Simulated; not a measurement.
# MXene Mo₃C₂H₂O₂: X-ray emission and the states behind it

MXene Mo₃C₂H₂O₂; a = 3.067 Å in the plane. Computed with PBE (a plane-wave cutoff of 420 eV and 18 × 18 × 1 k-points). Each emission line was made from the density of states around the emitting atom, broadened by 0.8 eV (Gaussian, full width), by the core hole's lifetime and by 0.08 eV more for each eV of depth, for the lifetime of the hole that is left in the band, without transition matrix elements; energies count from the Fermi level, not from the core level.

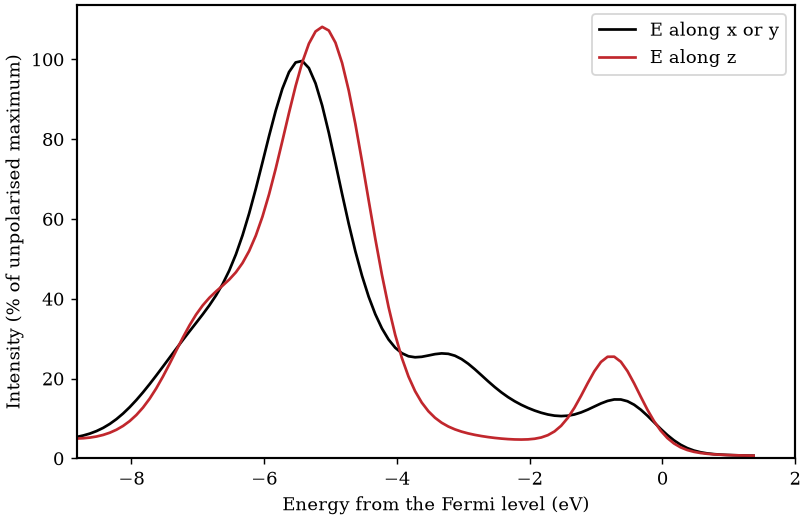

Peaks of over 60 % of a curve's maximum lie at −5.4 eV with E along x or y; −5.1 eV with E along z. The C K line shows p states of C, and light polarised along an axis picks the p orbitals that point along it. The difference between the curves is the anisotropy of these orbitals in the crystal.

Cost of the run (SCF, states at listed k-points, fields at the nuclei and DOS, PBE, spin-polarised, Mo3H2C2O2, 9 atoms, k-mesh 18×18×1, cutoff 420 eV): 13 s of wall time on 8 threads of Arm Neoverse V2, shared host.
